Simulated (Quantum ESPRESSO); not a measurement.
# WTeS: electron bands

A single layer of WTeS with a hexagonal cell, 3.5 Å from its lowest to its highest nuclei, a = 3.330 Å in the plane. The bands below were taken from a PBE calculation with spin–orbit coupling by Quantum ESPRESSO (a plane-wave cutoff of 1197 eV). Dots are the computed points. Zero is the top of the valence band.

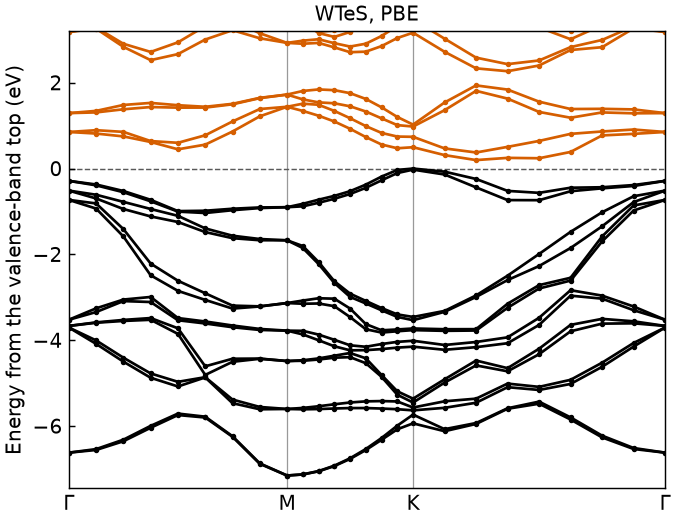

## Exercises

1. Where on the path does the valence band peak?
2. Where is the bottom of the conduction band?
3. Is the gap on this path direct, and how large is it?

## Answers

1. At K.
2. Between K and Γ (about 25 % of the way from K).
3. Indirect, 0.20 eV; the smallest vertical gap is 0.39 eV.

PBE as a rule gives too small a gap, so the measured one is probably larger.

Measured cost of this study's runs, whether or not they are used above (Quantum ESPRESSO's pw.x, PBE, spin-orbit, TeWS, 3 atoms, cutoff 88 Ry), all on 4 MPI ranks of Arm Neoverse V2, shared host:

| run | k-mesh | wall time |
| --- | --- | --- |
| SCF | 12×12×1 | 2.6 min |
| bands at fixed density | – | 61 s |

Each time is that of one step. Some steps read the files of earlier runs, which need not all be listed here.

[This study's Quantum ESPRESSO runs used version 7.5.]
